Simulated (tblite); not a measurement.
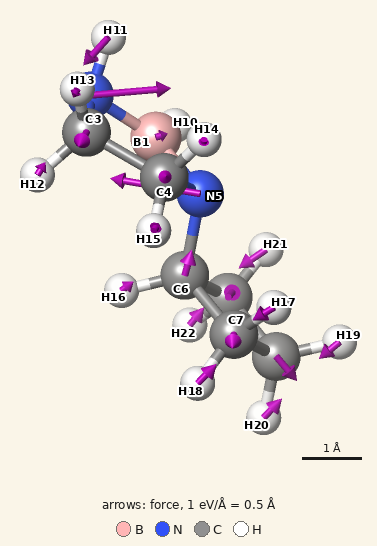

Starting geometry of C$_{6}$H$_{13}$BN$_{2}$ with the computed forces as purple arrows. A ball-and-stick model, seen from a free direction.

All numbers below come from tblite, GFN2-xTB geometry optimisation, gas phase. 

Question: What follows when this structure is relaxed?

Answer: It isn't relaxed: the largest force vector, on an N atom, is 3.20 eV/Å. The final displacements have little in common with the starting forces (cosine between the two patterns 0.22). After 142 geometry steps the energy has fallen by 1.485 eV. An H atom moves most after the best rigid fit: 1.63 Å. Largest moves by element: H 1.63 Å, C 0.89 Å, N 0.82 Å, B 0.12 Å. Near-neighbour distances that change, for instance: B–N 1.517 → 1.407 Å, B–N 1.495 → 1.403 Å, C–N 1.482 → 1.428 Å, H–N 1.046 → 1.004 Å. Bond angles that change, for instance: B–N–H 106.4° → 130.1°, B–N–C 110.2° → 133.6°, B–N–C 101.1° → 111.0°. Among other motions, torsion angles change about C–C by about 25°.

Timing: the GFN2-xTB geometry optimisation behind this (22 atoms in its input) needed 1.1 s on one thread of Arm Neoverse V1, with a peak memory of 0.18 GiB. The host was shared, so the time is rough.
